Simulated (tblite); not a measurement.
# Geometry relaxation, with input and output: C8H10Si (part 1 of 2)

C8H10Si, SMILES C=CC1=C[SiH2]C=C1C=C, computed with GFN2-xTB geometry optimisation, gas phase (tblite 0.8.0).

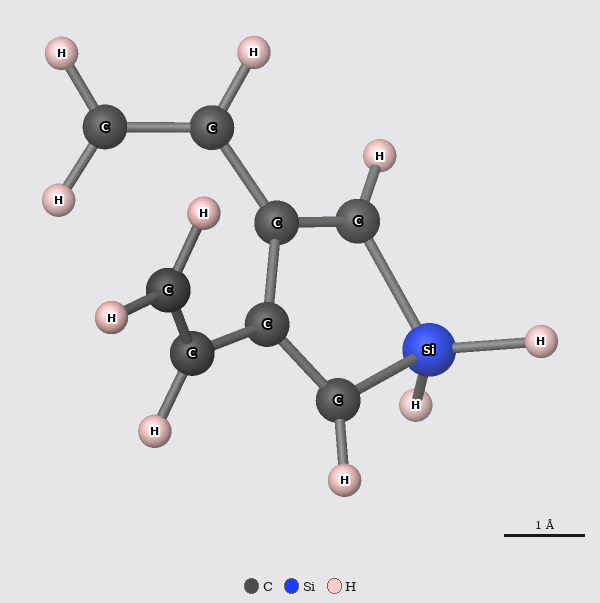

*The starting structure (ball-and-stick view, seen at a tilt).*

The input
```
{"job": {"kind": "relax", "xc": "GFN2-xTB", "basis": "xTB"}, "charge": 0, "multiplicity": 1}
C     -1.372300    -1.629500    -1.493800
C     -1.632000    -0.541700    -0.751500
C     -0.607100     0.390200    -0.288500
C     -0.881400     1.723300    -0.399300
Si     0.536100     2.766600     0.195500
C      1.440500     1.196300     0.584400
C      0.710900     0.097200     0.318100
C      1.292300    -1.200600     0.622500
C      0.640900    -2.208100     1.227900
H     -2.193900    -2.278200    -1.803900
H     -0.379800    -1.885100    -1.816700
H     -2.659400    -0.320100    -0.468900
H     -1.780200     2.169400    -0.780500
H      1.176100     3.529200    -0.917500
H      0.200900     3.568000     1.399500
H      2.430900     1.227600     1.032200
H      2.333600    -1.339000     0.356600
H     -0.400700    -2.114300     1.537700
H      1.135100    -3.142100     1.438900
```

The first line tells a small driver script what to run in tblite; the rest is the geometry in Å.

Hardware: 1 CPU thread, shared host.

Launch command:
```bash
OMP_NUM_THREADS=1 python <driver script> task.json out
```

Log
```
step      E/eV     max force
  0    -648.25521    1.589
  1    -648.32500    1.123
  2    -648.36508    0.487
  3    -648.39192    0.387
  4    -648.41290    0.499
  5    -648.42950    0.333
  6    -648.43983    0.204
  7    -648.44798    0.229
  8    -648.45451    0.211
  9    -648.45841    0.145
 10    -648.46064    0.116
 11    -648.46258    0.114
 12    -648.46466    0.103
 13    -648.46697    0.110
 14    -648.46928    0.121
 15    -648.47248    0.144
 16    -648.47693    0.181
 17    -648.48253    0.193
 18    -648.48807    0.151
 19    -648.49258    0.141
 20    -648.49587    0.108
 21    -648.49808    0.094
 22    -648.49969    0.082
 23    -648.50142    0.102
 24    -648.50360    0.104
 25    -648.50586    0.109
 26    -648.50760    0.090
 27    -648.50867    0.065
 28    -648.50941    0.067
 29    -648.50992    0.043
 30    -648.51018    0.029
 31    -648.51032    0.033
 32    -648.51047    0.036
 33    -648.51066    0.036
 34    -648.51087    0.030
 35    -648.51106    0.036
 36    -648.51126    0.040
 37    -648.51154    0.044
 38    -648.51194    0.054
 39    -648.51242    0.061
 40    -648.51282    0.048
 41    -648.51311    0.041
 42    -648.51333    0.041
 43    -648.51352    0.033
 44    -648.51371    0.034
 45    -648.51390    0.031
 46    -648.51409    0.035
 47    -648.51429    0.034
 48    -648.51447    0.037
 49    -648.51464    0.040
 50    -648.51480    0.033
 51    -648.51494    0.027
 52    -648.51504    0.021
 53    -648.51510    0.018
 54    -648.51517    0.022
 55    -648.51527    0.025
 56    -648.51538    0.026
 57    -648.51547    0.018
 58    -648.51551    0.013
 59    -648.51554    0.017
 60    -648.51557    0.017
 61    -648.51560    0.011
 62    -648.51561    0.007
```

Trajectory as extended XYZ (Å, eV, eV/Å), 26 of the 63 frames kept, from step=0 to step=62
```
19
Properties=species:S:1:pos:R:3:forces:R:3 step=0 energy=-648.25521
C    -1.3723   -1.6295   -1.4938   -0.7510   0.4720   0.4650
C    -1.6320   -0.5417   -0.7515    0.5940  -1.2490  -0.2290
C    -0.6071    0.3902   -0.2885   -0.8700   1.2060   0.0130
C    -0.8814    1.7233   -0.3993    0.2480  -0.4430   0.2110
Si    0.5361    2.7666    0.1955    0.1060   0.8480  -0.1350
C     1.4405    1.1963    0.5844    0.6040   0.3900   0.3030
C     0.7109    0.0972    0.3181    0.4880   0.2100  -0.1990
C     1.2923   -1.2006    0.6225   -0.9420  -1.2480   0.2810
C     0.6409   -2.2081    1.2279    0.0880   0.7350  -0.3860
H    -2.1939   -2.2782   -1.8039    0.4450   0.2150   0.0010
H    -0.3798   -1.8851   -1.8167    0.0140  -0.0330   0.0380
H    -2.6594   -0.3201   -0.4689    0.2440   0.0830  -0.0990
H    -1.7802    2.1694   -0.7805   -0.2750  -0.4760  -0.1690
H     1.1761    3.5292   -0.9175   -0.2020  -0.1440   0.4230
H     0.2009    3.5680    1.3995    0.1330  -0.1230  -0.3340
H     2.4309    1.2276    1.0322   -0.2630  -0.5650  -0.1250
H     2.3336   -1.3390    0.3566   -0.0280   0.1320   0.0480
H    -0.4007   -2.1143    1.5377    0.4290  -0.0510  -0.1730
H     1.1351   -3.1421    1.4389   -0.0630   0.0410   0.0640
19
Properties=species:S:1:pos:R:3:forces:R:3 step=2 energy=-648.36508
C    -1.3831   -1.6293   -1.4906    0.2490   0.0140   0.0550
C    -1.6217   -0.5598   -0.7469    0.0830  -0.0820   0.2830
C    -0.6244    0.4093   -0.2864    0.1810  -0.0640   0.2260
C    -0.8793    1.7239   -0.3952   -0.0790   0.4230   0.0640
Si    0.5392    2.7864    0.1923    0.0400   0.0580  -0.0100
C     1.4509    1.2052    0.5899   -0.1180   0.2040  -0.0550
C     0.7229    0.1049    0.3128   -0.0160   0.1920  -0.1800
C     1.2776   -1.2174    0.6196   -0.1720   0.0710  -0.2710
C     0.6362   -2.2047    1.2260    0.0650  -0.0750  -0.0780
H    -2.1833   -2.2733   -1.8043   -0.0140  -0.0870  -0.1080
H    -0.3832   -1.8851   -1.8143   -0.1360  -0.0180   0.0690
H    -2.6501   -0.3188   -0.4723    0.2310  -0.0020  -0.0700
H    -1.7862    2.1546   -0.7846   -0.1790  -0.3810  -0.1090
H     1.1708    3.5263   -0.9066   -0.0440   0.0750   0.1270
H     0.2045    3.5654    1.3907    0.0670   0.0470  -0.1250
H     2.4276    1.2113    1.0305    0.2000  -0.4370   0.0770
H     2.3294   -1.3356    0.3588   -0.1950   0.0390   0.0690
H    -0.3899   -2.1155    1.5330   -0.0890  -0.0120  -0.0220
H     1.1320   -3.1385    1.4402   -0.0710   0.0350   0.0560
19
Properties=species:S:1:pos:R:3:forces:R:3 step=5 energy=-648.42950
C    -1.3749   -1.6309   -1.4805    0.0590   0.0850   0.1590
C    -1.5983   -0.5708   -0.7138    0.0600   0.0460  -0.0930
C    -0.6194    0.4258   -0.2654    0.0240   0.1080  -0.0600
C    -0.8869    1.7467   -0.3853   -0.0880  -0.3210   0.0070
Si    0.5425    2.8013    0.1910   -0.0390  -0.1600   0.0200
C     1.4570    1.2221    0.5912    0.1730  -0.1590   0.0100
C     0.7265    0.1273    0.2942   -0.0710  -0.1000   0.0930
C     1.2528   -1.2125    0.5890   -0.0370   0.0520   0.0720
C     0.6312   -2.2046    1.2149   -0.0790   0.1780  -0.1370
H    -2.1739   -2.2752   -1.8140    0.0430   0.0840   0.0390
H    -0.3873   -1.8907   -1.8082    0.1870  -0.0890  -0.0030
H    -2.6251   -0.3177   -0.4784   -0.0320   0.0200   0.1120
H    -1.8128    2.1054   -0.7995   -0.1200  -0.0930  -0.0180
H     1.1668    3.5386   -0.8921    0.0870   0.2020  -0.1180
H     0.2133    3.5738    1.3765    0.0000   0.1880   0.1220
H     2.4397    1.1537    1.0336   -0.0360  -0.1300  -0.0540
H     2.3074   -1.3294    0.3650    0.0070   0.0200  -0.0960
H    -0.3937   -2.1184    1.5270   -0.1310  -0.0250  -0.0260
H     1.1253   -3.1352    1.4473   -0.0070   0.0930  -0.0300
19
Properties=species:S:1:pos:R:3:forces:R:3 step=7 energy=-648.44798
C    -1.3661   -1.6295   -1.4694    0.1440  -0.1020  -0.0450
C    -1.5876   -0.5689   -0.7058   -0.1100   0.0160  -0.0950
C    -0.6147    0.4304   -0.2609   -0.0760  -0.1280  -0.0680
C    -0.8966    1.7427   -0.3821   -0.0230   0.0180  -0.0080
Si    0.5417    2.7970    0.1917    0.0160   0.0430  -0.0200
C     1.4660    1.2175    0.5906   -0.0010  -0.0250  -0.0450
C     0.7240    0.1316    0.2935    0.0180  -0.0860   0.0800
C     1.2437   -1.2060    0.5811    0.1050  -0.0080   0.0660
C     0.6231   -2.1967    1.2041   -0.1790  -0.1060   0.0680
H    -2.1674   -2.2702   -1.8146    0.1020   0.1410   0.1070
H    -0.3779   -1.8980   -1.8054    0.0460  -0.0180   0.0780
H    -2.6174   -0.3163   -0.4735    0.0210   0.0050   0.1010
H    -1.8290    2.0811   -0.8054   -0.0180  -0.0440   0.0440
H     1.1701    3.5553   -0.8932   -0.0280   0.0390   0.0560
H     0.2167    3.5883    1.3781    0.0320   0.0610  -0.0150
H     2.4441    1.1245    1.0322    0.0410  -0.0400  -0.0290
H     2.2992   -1.3258    0.3611    0.0080   0.0230  -0.1010
H    -0.4038   -2.1208    1.5229   -0.0380   0.0080  -0.0780
H     1.1220   -3.1272    1.4475   -0.0610   0.2000  -0.0930
19
Properties=species:S:1:pos:R:3:forces:R:3 step=10 energy=-648.46064
C    -1.3488   -1.6324   -1.4625    0.0300  -0.0370  -0.0450
C    -1.5867   -0.5689   -0.7105    0.0100   0.0380   0.0570
C    -0.6158    0.4259   -0.2621    0.0100   0.0420   0.0350
C    -0.9025    1.7387   -0.3798    0.0620   0.0080   0.0140
Si    0.5417    2.7968    0.1912   -0.0040   0.0100   0.0060
C     1.4709    1.2122    0.5856   -0.0400   0.0410  -0.0190
C     0.7218    0.1285    0.2982   -0.0030   0.0330  -0.0470
C     1.2425   -1.2052    0.5845   -0.0530  -0.0330   0.0220
C     0.6060   -2.1929    1.1982    0.0260   0.0590  -0.0260
H    -2.1556   -2.2572   -1.8062    0.0060  -0.0610   0.0090
H    -0.3625   -1.9052   -1.7956    0.0670   0.0110   0.0770
H    -2.6123   -0.3159   -0.4608    0.0050  -0.0510  -0.0020
H    -1.8415    2.0611   -0.8044    0.0420   0.0130   0.0610
H     1.1691    3.5705   -0.8879   -0.0540  -0.0170   0.0780
H     0.2230    3.6034    1.3761    0.0440  -0.0220  -0.0790
H     2.4500    1.1018    1.0272   -0.0250   0.0410  -0.0590
H     2.2949   -1.3225    0.3489   -0.0100  -0.0350  -0.0140
H    -0.4194   -2.1205    1.5127   -0.0910   0.0440  -0.0560
H     1.1153   -3.1091    1.4398   -0.0220  -0.0840  -0.0130
19
Properties=species:S:1:pos:R:3:forces:R:3 step=12 energy=-648.46466
C    -1.3418   -1.6339   -1.4626   -0.0320   0.0520   0.0560
C    -1.5860   -0.5697   -0.7109    0.0700   0.0000   0.0460
C    -0.6166    0.4260   -0.2604    0.0310   0.0490   0.0180
C    -0.8993    1.7398   -0.3783   -0.0130  -0.0580   0.0090
Si    0.5417    2.7988    0.1912   -0.0160  -0.0850   0.0170
C     1.4690    1.2141    0.5824    0.0440  -0.0100   0.0090
C     0.7217    0.1291    0.2966   -0.0070  -0.0010  -0.0220
C     1.2412   -1.2056    0.5863   -0.0660   0.0070  -0.0280
C     0.5996   -2.1918    1.1977    0.0300   0.0720  -0.0540
H    -2.1509   -2.2575   -1.8022    0.0310  -0.0870  -0.0180
H    -0.3526   -1.9063   -1.7861    0.0510   0.0090   0.0490
H    -2.6109   -0.3198   -0.4567   -0.0070  -0.0540  -0.0310
H    -1.8409    2.0571   -0.7983    0.0130   0.0530   0.0380
H     1.1639    3.5729   -0.8793    0.0110   0.0530  -0.0410
H     0.2285    3.6057    1.3688    0.0100   0.0350   0.0300
H     2.4497    1.0997    1.0207   -0.0370   0.0620  -0.0590
H     2.2928   -1.3244    0.3437   -0.0350  -0.0420   0.0250
H    -0.4297   -2.1167    1.5043   -0.0170   0.0280  -0.0490
H     1.1106   -3.1084    1.4355   -0.0610  -0.0830   0.0050
19
Properties=species:S:1:pos:R:3:forces:R:3 step=15 energy=-648.47248
C    -1.3268   -1.6341   -1.4544    0.0540  -0.1030   0.0260
C    -1.5770   -0.5723   -0.7028   -0.0730  -0.0320   0.0270
C    -0.6145    0.4280   -0.2544   -0.0460  -0.0640  -0.0270
C    -0.8981    1.7384   -0.3730   -0.0680   0.0350   0.0280
Si    0.5407    2.7946    0.1928    0.0260   0.1000  -0.0190
C     1.4698    1.2149    0.5749    0.0170  -0.0240  -0.0290
C     0.7223    0.1310    0.2912    0.0320  -0.0190   0.0310
C     1.2322   -1.2039    0.5814    0.0430  -0.0540  -0.0540
C     0.5849   -2.1862    1.1904   -0.0630  -0.0860  -0.0310
H    -2.1312   -2.2690   -1.7952    0.1270  -0.0060   0.0140
H    -0.3272   -1.9066   -1.7568   -0.0700   0.0320   0.0170
H    -2.6064   -0.3359   -0.4527    0.0050   0.0000  -0.0290
H    -1.8416    2.0551   -0.7811   -0.0720   0.0850  -0.0130
H     1.1549    3.5878   -0.8681    0.0210   0.0250  -0.0760
H     0.2418    3.6180    1.3598   -0.0180   0.0230   0.0930
H     2.4502    1.1013    1.0001    0.1330   0.0460   0.0300
H     2.2811   -1.3340    0.3370    0.0140  -0.0180   0.0380
H    -0.4517   -2.1045    1.4778    0.0650   0.0050  -0.0090
H     1.0868   -3.1135    1.4258   -0.1270   0.0560  -0.0170
19
Properties=species:S:1:pos:R:3:forces:R:3 step=17 energy=-648.48253
C    -1.3035   -1.6407   -1.4367    0.0950  -0.1570   0.0270
C    -1.5693   -0.5806   -0.6900   -0.1260  -0.0290  -0.0170
C    -0.6153    0.4272   -0.2486   -0.0800  -0.0130   0.0110
C    -0.9034    1.7366   -0.3625   -0.0250   0.1300   0.0570
Si    0.5411    2.7956    0.1937    0.0240   0.1890  -0.0280
C     1.4755    1.2137    0.5625    0.0010   0.0560  -0.0460
C     0.7251    0.1305    0.2864    0.0290   0.0280   0.0030
C     1.2217   -1.2079    0.5699    0.0990  -0.0520  -0.0200
C     0.5609   -2.1827    1.1738   -0.0970  -0.1160  -0.0540
H    -2.0916   -2.2889   -1.7852    0.0750  -0.0190   0.0160
H    -0.2969   -1.9038   -1.7149   -0.0020   0.0070  -0.0560
H    -2.6020   -0.3590   -0.4510   -0.0620   0.0660   0.0000
H    -1.8492    2.0643   -0.7576   -0.0620   0.0300  -0.0170
H     1.1457    3.6120   -0.8632   -0.0170  -0.0620  -0.0300
H     0.2580    3.6377    1.3587   -0.0110  -0.0710   0.0330
H     2.4623    1.1118    0.9730    0.1490  -0.0030   0.0510
H     2.2672   -1.3507    0.3325    0.1290  -0.0090   0.0170
H    -0.4766   -2.0866    1.4403   -0.0480   0.0050   0.0670
H     1.0403   -3.1191    1.4114   -0.0680   0.0220  -0.0160
19
Properties=species:S:1:pos:R:3:forces:R:3 step=20 energy=-648.49587
C    -1.2709   -1.6596   -1.4079   -0.0040   0.0520   0.0610
C    -1.5700   -0.5935   -0.6782    0.0380   0.0560  -0.0460
C    -0.6241    0.4297   -0.2398    0.0140   0.0820   0.0480
C    -0.9125    1.7438   -0.3432    0.0110  -0.0010   0.0470
Si    0.5430    2.8100    0.1929   -0.0110  -0.0680   0.0080
C     1.4862    1.2187    0.5440    0.0240   0.0410  -0.0230
C     0.7317    0.1321    0.2802    0.0050   0.0420  -0.0240
C     1.2174   -1.2183    0.5560   -0.0050   0.0530   0.0550
C     0.5256   -2.1850    1.1444   -0.0020   0.0750  -0.0670
H    -2.0364   -2.3216   -1.7725   -0.0060  -0.0720   0.0250
H    -0.2578   -1.8989   -1.6728    0.0830  -0.0150  -0.0670
H    -2.6074   -0.3803   -0.4518   -0.0440   0.0450  -0.0150
H    -1.8615    2.0843   -0.7290    0.0210  -0.0510   0.0240
H     1.1339    3.6333   -0.8659   -0.0210  -0.0650  -0.0400
H     0.2747    3.6512    1.3649   -0.0020  -0.0970   0.0060
H     2.4869    1.1308    0.9430   -0.0830  -0.0430  -0.0390
H     2.2659   -1.3738    0.3318    0.0400   0.0020   0.0240
H    -0.5105   -2.0634    1.4038   -0.0610   0.0120   0.0530
H     0.9758   -3.1302    1.3927    0.0000  -0.0470  -0.0310
19
Properties=species:S:1:pos:R:3:forces:R:3 step=22 energy=-648.49969
C    -1.2644   -1.6627   -1.4003    0.0000   0.0540  -0.0120
C    -1.5704   -0.5912   -0.6793    0.0430   0.0430  -0.0130
C    -0.6259    0.4342   -0.2355    0.0310  -0.0150  -0.0050
C    -0.9144    1.7479   -0.3364   -0.0100  -0.0370   0.0230
Si    0.5433    2.8114    0.1926    0.0010  -0.0530   0.0000
C     1.4892    1.2227    0.5390   -0.0010  -0.0200  -0.0220
C     0.7338    0.1358    0.2782   -0.0090  -0.0110   0.0060
C     1.2189   -1.2163    0.5566   -0.0260   0.0450   0.0310
C     0.5184   -2.1839    1.1358    0.0090   0.0470   0.0160
H    -2.0275   -2.3303   -1.7685    0.0460  -0.0070   0.0680
H    -0.2488   -1.8989   -1.6732   -0.0280   0.0230   0.0000
H    -2.6111   -0.3784   -0.4533    0.0530   0.0100  -0.0420
H    -1.8636    2.0833   -0.7246    0.0060  -0.0210   0.0280
H     1.1308    3.6304   -0.8700   -0.0190  -0.0460  -0.0450
H     0.2763    3.6450    1.3674   -0.0010  -0.0620   0.0320
H     2.4881    1.1293    0.9380   -0.0450  -0.0200  -0.0330
H     2.2703   -1.3763    0.3342   -0.0630   0.0210   0.0420
H    -0.5186   -2.0598    1.4041    0.0450   0.0150  -0.0100
H     0.9657   -3.1329    1.3876   -0.0330   0.0360  -0.0650
19
Properties=species:S:1:pos:R:3:forces:R:3 step=25 energy=-648.50586
C    -1.2452   -1.6620   -1.3865    0.0300  -0.0370  -0.0870
C    -1.5630   -0.5847   -0.6802   -0.0170  -0.0550   0.0200
C    -0.6246    0.4385   -0.2283   -0.0120  -0.0620  -0.0610
C    -0.9193    1.7496   -0.3181   -0.0160   0.0260  -0.0140
Si    0.5438    2.8085    0.1917    0.0020   0.0750  -0.0170
C     1.4941    1.2259    0.5227   -0.0040  -0.0210  -0.0050
C     0.7356    0.1406    0.2747   -0.0260  -0.0280   0.0260
C     1.2146   -1.2081    0.5599   -0.0130  -0.0390  -0.0290
C     0.4999   -2.1742    1.1213   -0.0130  -0.0470   0.0930
H    -1.9944   -2.3502   -1.7461    0.0090   0.0480   0.0590
H    -0.2281   -1.8940   -1.6608   -0.0360   0.0510   0.0360
H    -2.6070   -0.3792   -0.4616    0.0640   0.0150  -0.0350
H    -1.8689    2.0796   -0.7049   -0.0450   0.0150   0.0170
H     1.1183    3.6235   -0.8813   -0.0270  -0.0320  -0.0290
H     0.2844    3.6288    1.3754    0.0110  -0.0260   0.0460
H     2.4893    1.1252    0.9170    0.1070   0.0010   0.0200
H     2.2640   -1.3809    0.3429   -0.0310   0.0420   0.0290
H    -0.5349   -2.0450    1.3918    0.0110   0.0380  -0.0250
H     0.9315   -3.1327    1.3630    0.0050   0.0360  -0.0450
19
Properties=species:S:1:pos:R:3:forces:R:3 step=27 energy=-648.50867
C    -1.2339   -1.6625   -1.3827    0.0060  -0.0160  -0.0260
C    -1.5591   -0.5858   -0.6800    0.0070  -0.0340   0.0020
C    -0.6248    0.4386   -0.2282   -0.0030   0.0230  -0.0210
C    -0.9227    1.7502   -0.3090   -0.0060   0.0130  -0.0300
Si    0.5439    2.8101    0.1906   -0.0070   0.0030   0.0060
C     1.4974    1.2261    0.5136    0.0250   0.0020   0.0200
C     0.7354    0.1412    0.2742    0.0000   0.0140   0.0030
C     1.2104   -1.2073    0.5602   -0.0190  -0.0250  -0.0150
C     0.4896   -2.1703    1.1179   -0.0100  -0.0120   0.0380
H    -1.9752   -2.3605   -1.7307   -0.0630  -0.0020  -0.0040
H    -0.2170   -1.8877   -1.6505    0.0620   0.0200   0.0020
H    -2.6022   -0.3802   -0.4688   -0.0100   0.0130  -0.0080
H    -1.8739    2.0818   -0.6916   -0.0360   0.0030   0.0160
H     1.1098    3.6185   -0.8903   -0.0240  -0.0060  -0.0280
H     0.2898    3.6189    1.3836    0.0220  -0.0110   0.0290
H     2.4959    1.1268    0.9052    0.0470  -0.0030   0.0000
H     2.2591   -1.3821    0.3498    0.0200   0.0280   0.0060
H    -0.5437   -2.0335    1.3824   -0.0540   0.0300   0.0030
H     0.9116   -3.1330    1.3469    0.0430  -0.0410   0.0090
19
Properties=species:S:1:pos:R:3:forces:R:3 step=30 energy=-648.51018
C    -1.2313   -1.6632   -1.3857   -0.0030   0.0030   0.0170
C    -1.5572   -0.5875   -0.6811    0.0090   0.0170  -0.0180
C    -0.6244    0.4399   -0.2309    0.0080   0.0110   0.0060
C    -0.9246    1.7514   -0.3096    0.0010  -0.0050  -0.0140
Si    0.5436    2.8101    0.1907    0.0040  -0.0220   0.0070
C     1.5004    1.2259    0.5133    0.0040   0.0000   0.0100
C     0.7352    0.1424    0.2748    0.0110   0.0040  -0.0090
C     1.2076   -1.2081    0.5604   -0.0020   0.0100   0.0160
C     0.4872   -2.1700    1.1221    0.0010   0.0060  -0.0160
H    -1.9768   -2.3620   -1.7257   -0.0040   0.0050  -0.0230
H    -0.2114   -1.8833   -1.6505    0.0050  -0.0060  -0.0060
H    -2.6003   -0.3773   -0.4733   -0.0040  -0.0120  -0.0030
H    -1.8790    2.0817   -0.6870   -0.0100   0.0020   0.0130
H     1.1045    3.6133   -0.8975   -0.0270   0.0000  -0.0060
H     0.2928    3.6116    1.3902    0.0260  -0.0060   0.0050
H     2.5013    1.1255    0.9028   -0.0090   0.0010  -0.0140
H     2.2587   -1.3778    0.3541   -0.0070   0.0030   0.0020
H    -0.5480   -2.0284    1.3826    0.0040  -0.0110   0.0050
H     0.9117   -3.1349    1.3428   -0.0050   0.0020   0.0290
```

The GFN2-xTB geometry optimisation behind this (19 atoms in its input) took 0.85 s (wall time) on one thread of Arm Neoverse N1, with a peak memory of 0.18 GiB. The machine was shared with other jobs, which can slow a run.
